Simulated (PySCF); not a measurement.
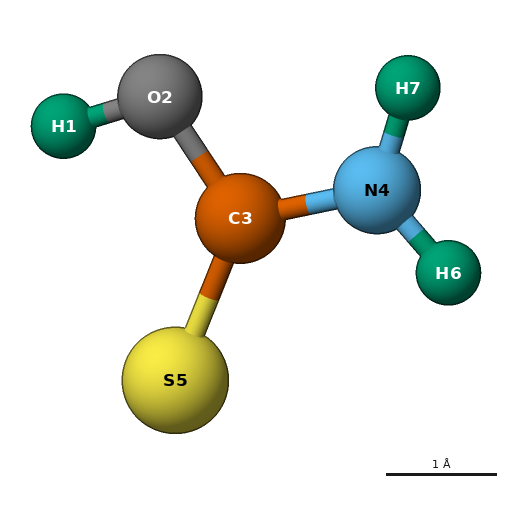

The view is orthographic, and the bar gives the scale. The computed structure is the end point of a PBE0-D4/def2-TZVP optimisation. No frequency run is at hand to confirm it as a minimum.

Reconstruct the coordinates (Å) as seen: x to the right, y up, z towards the viewer, origin at the mean of the atomic positions.

```xyz
7
CH3NOS
H   -1.87   0.64  -0.41
O   -0.99   0.91  -0.13
C   -0.25  -0.20  -0.10
N    1.00   0.05   0.28
S   -0.84  -1.69  -0.50
H    1.66  -0.70   0.34
H    1.29   0.99   0.51
```

Time and hardware: the PBE0-D4/def2-TZVP relaxation behind this (7 atoms in its input) took 34 s (wall time) on 4 threads of Arm Neoverse V1. The host was shared, so the time is rough.
